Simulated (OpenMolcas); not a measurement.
**A workflow on C3H4 (SMILES [CH]C=C)**

Wanted: a series of 15 runs (UHF/cc-pVDZ, CASSCF(4,4)/cc-pVDZ, CASPT2(4,4)/cc-pVDZ, MC-PDFT[ftLSDA](3,4)/cc-pVDZ, RASPT2(4,8)/cc-pVDZ, NEVPT2(4,4)/cc-pVDZ, MC-PDFT[tOreLYP](4,4)/cc-pVDZ, MC-PDFT[ftBLYP](4,4)/cc-pVDZ, and more) of C3H4. 

The results are computed with OpenMolcas 26.06.

## (1) The system as given

C3H4 has 7 atoms, charge 0, and is taken as a triplet. SMILES: `[CH]C=C`. The coordinates come from a GFN2-xTB relaxation.

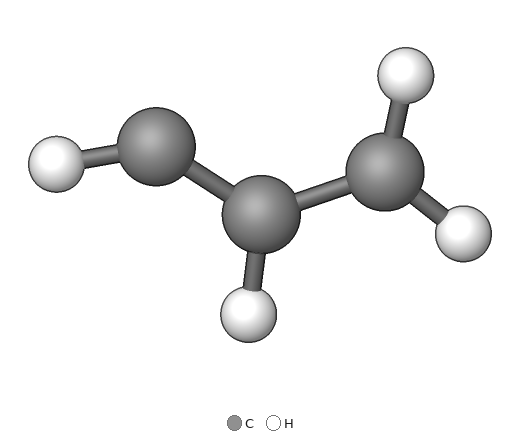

The structure, seen from a chosen angle (carbon grey, hydrogen white).

## (2) The energy at UHF/cc-pVDZ (RICD fitting, scramble 0.25) (run 1)

geom.xyz

```xyz
7

C     -1.408180    -0.048670    -0.096440
C     -0.091570    -0.004980    -0.345170
C      0.921450     0.032630     0.588920
H     -2.298100    -0.076470    -0.681850
H      0.223030     0.000440    -1.397450
H      0.700440     0.032550     1.640460
H      1.952930     0.064500     0.291520
```

step1.input

```
&GATEWAY
 Coord = geom.xyz
 Basis = cc-pVDZ
 Group = NoSym
 RICD

&SEWARD

&SCF
 UHF
 Spin = 3
 Scramble = 0.25
 PrOrbitals = 1
```

Launch:

```bash
export MOLCAS_MEM=1860
pymolcas step1.input > step1.log
```

The program printed:

```text
--- Start Module: gateway ---

                                              &GATEWAY

                       available to each process: 1.9 GB of memory, 1 thread

++    Symmetry information:
      ---------------------

                    Character Table for C1

                             E
                    a        1  x, y, xy, Rz, z, xz, Ry, yz, Rx, I
--

++    Basis set information:
      ----------------------

      Basis set label: C.CC-PVDZ.........

      Electronic valence basis set:
      ------------------
      Associated Effective Charge   6.000000 au
      Associated Actual Charge      6.000000 au
      Nuclear Model: Point charge

[... 146 lines left out ...]
      Nuclear repulsion energy =   59.22779020
[... 46 lines left out ...]
                               UHF SCF        iterations: Energy and convergence statistics
[... 30 lines left out ...]
 *                                             SCF/KS-DFT Program, Final results                                             *
[... 169 lines left out ...]
      Title: Natural orbitals
[... 46 lines left out ...]
++    Molecular properties:
      ---------------------

      Charge (e):
                      =   -0.0000
      Dipole Moment (debye):
      Origin of the operator (angstrom)=   -0.1588   -0.0058    0.0404
                   X=  1.6913E-01               Y=  7.2311E-03               Z= -5.4758E-01           Total=  5.7315E-01
      Quadrupole Moment (debye*angstrom):
      Origin of the operator (angstrom)=   -0.1588   -0.0058    0.0404
                  XX= -1.6900E+01              XY=  1.3674E-01              XZ=  9.9978E-01              YY= -2.1135E+01
                  YZ=  4.8898E-02              ZZ= -1.7648E+01
      In traceless form (debye*angstrom)
                  XX=  2.4909E+00              XY=  2.0511E-01              XZ=  1.4997E+00              YY= -3.8603E+00
                  YZ=  7.3347E-02              ZZ=  1.3694E+00
--

--- Stop Module: scf /rc=_RC_ALL_IS_WELL_ ---
--- Module scf spent 1 second ---

.##################.
.# Happy landing! #.
.##################.

    Timing: Wall=2.31 User=2.00 System=0.21
```

Run time: 2.5 s. Hardware: 1 thread of Arm Neoverse V2, shared host; peak memory 0.08 GiB.

## (3) The vertical excitations at CASSCF(4,4)/cc-pVDZ (RICD fitting, 3 states averaged) (run 2)

geom.xyz is that of step 2.

step2.inp

```
&GATEWAY
  Coord = geom.xyz
  Basis = cc-pVDZ
  Group = NoSym
  RICD

&SEWARD

&RASSCF
  FileOrb = $CurrDir/step1.UnaOrb
  Spin = 3
  Nactel = 4 0 0
  Inactive = 9
  Ras2 = 4
  CIRoot = 3 3 1
  OrbListing = Nothing
  OrbAppear = Compact
```

Launch:

```bash
export MOLCAS_MEM=1860
pymolcas step2.inp > step2.log
```

The program printed:

```text
--- Start Module: gateway ---

                                              &GATEWAY

                       available to each process: 1.9 GB of memory, 1 thread

++    Symmetry information:
      ---------------------

                    Character Table for C1

                             E
                    a        1  x, y, xy, Rz, z, xz, Ry, yz, Rx, I
--

++    Basis set information:
      ----------------------

      Basis set label: C.CC-PVDZ.........

      Electronic valence basis set:
      ------------------
      Associated Effective Charge   6.000000 au
      Associated Actual Charge      6.000000 au
      Nuclear Model: Point charge

[... 206 lines left out ...]
      Title:UHF natural orbitals
[... 28 lines left out ...]
      printout of CI-coefficients larger than  0.05 for root  1
[... 11 lines left out ...]
      energy=    -115.711299
[... 9 lines left out ...]
      conf/sym  1111     Coeff  Weight
[... 17 lines left out ...]
      *                                                    Final results                                                     *
[... 19 lines left out ...]
::    RASSCF root number  1 Total energy:   -115.84577944
[... 31 lines left out ...]
      Dipole Moment (debye):
[... 111 lines left out ...]
      Dipole Moment (debye):
[... 14 lines left out ...]
++    Molecular charges:
      ------------------

      Mulliken spin population per centre
      ---------------------------

                C1      C2      C3      H4      H5      H6      H7
      Total    0.2970  0.7459  0.9387  0.0018  0.0041  0.0061  0.0065

      Total electronic spin=    2.000000
--

      Average orbitals are written to the RASORB file
      Natural orbitals for root   1 are written to the RASORB.1 file
      Natural orbitals for root   2 are written to the RASORB.2 file
      Natural orbitals for root   3 are written to the RASORB.3 file
      Spin density orbitals for root   1 are written to the SPDORB.1 file
      Spin density orbitals for root   2 are written to the SPDORB.2 file
      Spin density orbitals for root   3 are written to the SPDORB.3 file

--- Stop Module: rasscf /rc=_RC_ALL_IS_WELL_ ---
           step2.SpdOrb.1 step2.SpdOrb.2 step2.SpdOrb.3 xmldump
--- Module rasscf spent 1 second ---

.##################.
.# Happy landing! #.
.##################.

    Timing: Wall=2.43 User=1.94 System=0.24
```

It took 2.6 s on 1 thread of Arm Neoverse V2, shared host; peak memory 0.082 GiB.

The roots found:

| excited state | energy (eV) |
| --- | --- |
| 1 | 3.659 |
| 2 | 4.670 |

Runs 3 to 5 aren't shown in full; the table further down has their settings and results.

## (4) Energy and gradient at CASSCF(4,4)/cc-pVDZ (RICD fitting, root 2, 3 states averaged) (run 6)

geom.xyz is that of step 3.

step6.inp

```
&GATEWAY
 Coord
 geom.xyz
 Basis
 cc-pVDZ
 Group
 NoSym
 RICD

&SEWARD

&RASSCF
 FileOrb
 $CurrDir/step2.RasOrb
 Spin
 3
 Nactel
 4 0 0
 Inactive
 9
 Ras2
 4
 CIRoot
 3 3 1
 RlxRoot
 2
 OrbListing
 Nothing
 OrbAppear
 Compact

&ALASKA
```

Launch:

```bash
export MOLCAS_MEM=1860
pymolcas step6.inp > step6.log
```

The program printed:

```text
--- Start Module: gateway ---

                                              &GATEWAY

                       available to each process: 1.9 GB of memory, 1 thread

++    Symmetry information:
      ---------------------

                    Character Table for C1

                             E
                    a        1  x, y, xy, Rz, z, xz, Ry, yz, Rx, I
--

++    Basis set information:
      ----------------------

      Basis set label: C.CC-PVDZ.........

      Electronic valence basis set:
      ------------------
      Associated Effective Charge   6.000000 au
      Associated Actual Charge      6.000000 au
      Nuclear Model: Point charge

[... 234 lines left out ...]
      printout of CI-coefficients larger than  0.05 for root  1
[... 19 lines left out ...]
      printout of CI-coefficients larger than  0.05 for root  3
[... 19 lines left out ...]
      *                                                    Final results                                                     *
[... 21 lines left out ...]
::    RASSCF root number  3 Total energy:   -115.67415782
[... 141 lines left out ...]
      Dipole Moment (debye):
[... 32 lines left out ...]
      Spin density orbitals for root   3 are written to the SPDORB.3 file
[... 86 lines left out ...]
      Dipole Moment (debye):
[... 73 lines left out ...]
--- Stop Module: alaska /rc=_RC_ALL_IS_WELL_ ---

.##################.
.# Happy landing! #.
.##################.

    Timing: Wall=3.22 User=2.64 System=0.45
```

Wall time 3.6 s (1 thread of Arm Neoverse V2, shared host); peak memory 0.082 GiB.

The roots found:

| excited state | energy (eV) |
| --- | --- |
| 1 | 3.659 |
| 2 | 4.670 |

Runs 7 to 14 aren't shown in full; the table further down has their settings and results.

## (5) The vertical excitations at CASPT2(4,4)/cc-pVDZ (RICD fitting, ipea shift 0 Eh, pt2 variant MS, 3 states averaged, sigma1 shift 0.2) (run 15)

geom.xyz is that of step 4.

step15.inp

```
* C3H4 CASPT2
>>> EXPORT MOLCAS_PRINT=2
&GATEWAY
Coord
geom.xyz
Basis
cc-pVDZ
Group
NoSym
RICD
&SEWARD
&RASSCF
FileOrb
$CurrDir/step2.RasOrb
Spin
3
Nactel
4 0 0
Inactive
9
Ras2
4
CIRoot
3 3 1
OrbListing
Nothing
OrbAppear
Compact
PRWF
0.01
&CASPT2
Multistate
all
IPEA
0
Sig1
0.2
```

Launch:

```bash
export MOLCAS_MEM=1860
pymolcas step15.inp > step15.log
```

The program printed:

```text
--- Start Module: gateway ---

                                              &GATEWAY

                       available to each process: 1.9 GB of memory, 1 thread

++    Symmetry information:
      ---------------------

                    Character Table for C1

                             E
                    a        1  x, y, xy, Rz, z, xz, Ry, yz, Rx, I
--

++    Basis set information:
      ----------------------

      Basis set label: C.CC-PVDZ.........

      Electronic valence basis set:
      ------------------
      Associated Effective Charge   6.000000 au
      Associated Actual Charge      6.000000 au
      Nuclear Model: Point charge

[... 223 lines left out ...]
      Convergence after  4 iterations
[... 28 lines left out ...]
      printout of CI-coefficients larger than  0.01 for root  3
[... 26 lines left out ...]
      RASSCF energy for state  3                   -115.67415782
[... 100 lines left out ...]
      Dipole Moment (debye):
[... 88 lines left out ...]
      Spin density orbitals for root   3 are written to the SPDORB.3 file
[... 158 lines left out ...]
  FINAL CASPT2 RESULT:
[... 68 lines left out ...]
      Reference weight:           0.88566
[... 79 lines left out ...]
        Conf  SGUGA info        Occupation    Coefficient         Weight
[... 6 lines left out ...]
  The CI coefficients for the MIXED state nr.   3
--------------------------------------------------------------------------------
 CI COEFFICIENTS LARGER THAN  5.00E-02
  Occupation of active orbitals, and spin coupling
  of open shells. (u,d: Spin up or down).
  SGUGA info is (Midvert:IsyUp:UpperWalk/LowerWalk)
        Conf  SGUGA info        Occupation    Coefficient         Weight
           3  ( 1:1:   1/   2)   u2u0           -0.932262       0.869112
           4  ( 1:1:   2/   2)   u20u           -0.271849       0.073902
           5  ( 2:1:   1/   1)   20uu           -0.154549       0.023885
           7  ( 2:1:   1/   3)   02uu            0.096827       0.009376
          12  ( 4:1:   1/   1)   u02u            0.124688       0.015547
          13  ( 4:1:   2/   1)   u0u2           -0.090359       0.008165

--

--- Stop Module: caspt2 /rc=_RC_ALL_IS_WELL_ ---

.##################.
.# Happy landing! #.
.##################.

    Timing: Wall=2.95 User=2.48 System=0.34
```

Wall time 3.3 s (1 thread of Arm Neoverse V2, shared host); peak memory 0.082 GiB.

The roots found:

| excited state | energy (eV) |
| --- | --- |
| 1 | 3.643 |
| 2 | 4.753 |

## (6) Overview of the runs

| run | level | task | scramble | inactive | partner | energy (Eh) | dipole moment (D) of the reference | wall time |
| --- | --- | --- | --- | --- | --- | --- | --- | --- |
| 1 | UHF/cc-pVDZ (RICD fitting, scramble 0.25) | energy | 0.25 | – | base | -115.839376 | 0.57 | 2.5 s |
| 2 | CASSCF(4,4)/cc-pVDZ (RICD fitting, 3 states averaged) | excited | – | 9 | base | -115.845779 | 0.48 | 2.6 s |
| 3 | CASSCF(4,4)/cc-pVDZ (RICD fitting, 3 states averaged) | excited | – | 9 | base | -115.845778 | 0.48 | 2.5 s |
| 4 | CASPT2(4,4)/cc-pVDZ (RICD fitting, ipea shift 0.25 Eh, pt2 variant MS, real shift 0.2 Eh, 3 states averaged) | excited | – | 9 | base | -116.185217 | 0.48 | 3.3 s |
| 5 | MC-PDFT[ftLSDA](3,4)/cc-pVDZ (RICD fitting) | energy | – | 9 | cation | -115.563069 | – | 2.8 s |
| 6 | CASSCF(4,4)/cc-pVDZ (RICD fitting, root 2, 3 states averaged) | gradient | – | 9 | base | -115.711298 | – | 3.6 s |
| 7 | RASPT2(4,8)/cc-pVDZ (RICD fitting, ipea shift 0.25 Eh, pt2 variant SS, 3 states averaged) | excited | – | 9 | base | -116.189984 | 0.52 | 14 s |
| 8 | CASPT2(4,4)/cc-pVDZ (RICD fitting, fock type G2, ipea shift 0.25 Eh, pt2 variant MS, real shift 0.1 Eh) | excited | – | 9 | base | -116.192391 | 0.48 | 3.6 s |
| 9 | NEVPT2(4,4)/cc-pVDZ (RICD fitting, pt2 variant QD-PC-NEVPT2, 3 states averaged) | excited | – | 9 | base | -116.187419 | 0.48 | 2.7 s |
| 10 | NEVPT2(4,4)/cc-pVDZ (RICD fitting, pt2 variant QD-SC-NEVPT2, 3 states averaged) | excited | – | 9 | rattled | -116.179827 | 0.50 | 3.3 s |
| 11 | MC-PDFT[tOreLYP](4,4)/cc-pVDZ (RICD fitting, hybrid share 0.25, 3 states averaged) | excited | – | 9 | base | -116.334639 | 0.48 | 4.2 s |
| 12 | CASPT2(4,4)/cc-pVDZ (RICD fitting, ipea shift 0 Eh, pt2 variant MS, real shift 0.2 Eh, 3 states averaged) | excited | – | 9 | base | -116.193985 | 0.48 | 3.3 s |
| 13 | MC-PDFT[ftBLYP](4,4)/cc-pVDZ (RICD fitting, 3 states averaged) | excited | – | 9 | base | -116.528531 | – | 4.5 s |
| 14 | MRACPF(4,4)/cc-pVDZ | excited | – | 9 | base | -116.231435 | 0.59 | 2.9 min |
| 15 | CASPT2(4,4)/cc-pVDZ (RICD fitting, ipea shift 0 Eh, pt2 variant MS, 3 states averaged, sigma1 shift 0.2) | excited | – | 9 | base | -116.195915 | 0.48 | 3.3 s |

## (7) Outcome

| quantity | value |
| --- | --- |
| run 15, CASPT2(4,4)/cc-pVDZ: energy of the lowest of 3 roots | -116.19591 Eh |
| run 15, CASPT2(4,4)/cc-pVDZ: dipole moment (CASSCF density) | 0.48 D |
| run 15, CASPT2(4,4)/cc-pVDZ: lowest excitation energy within this active space | 3.64 eV |

What this shows: Spin contamination: run 1 ⟨S²⟩ = 2.22. All runs together took 3.9 min, the longest 2.9 min.
